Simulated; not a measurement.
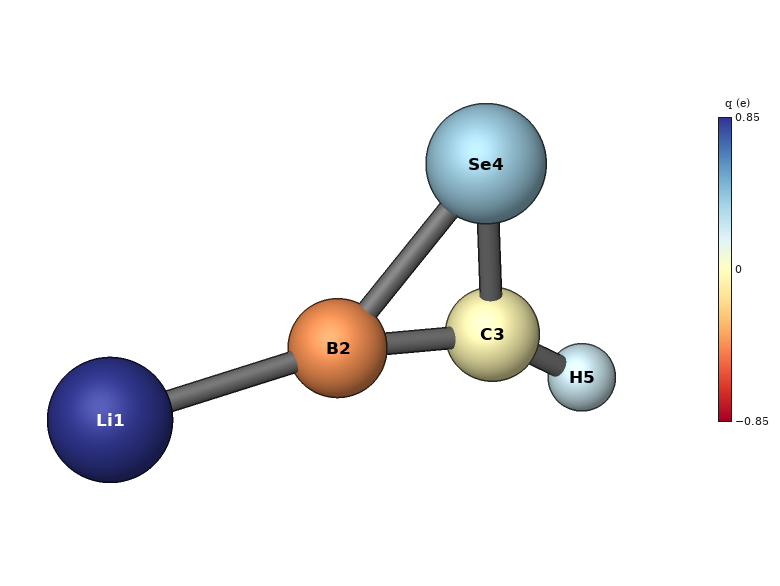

Atoms are coloured by their Mulliken charges. Charge +1, singlet. The geometry was computed by an optimisation with PBE0-D4/def2-TZVP. No frequency run is at hand to confirm it as a minimum. Properties computed with RKS PBE0-D4/def2-TZVP.

List the Mulliken charges.

```csv
atom,value (e)
Li1,0.84
B2,−0.41
C3,−0.04
Se4,0.37
H5,0.23
```

Mulliken values depend strongly on the basis set and can even reverse the polarity of a bond.

Timing: the PBE0-D4/def2-TZVP run behind this (5 atoms in its input) took 23 s on 2 threads of Arm Neoverse V1. The host was shared, so the time is rough. The program was a development build.
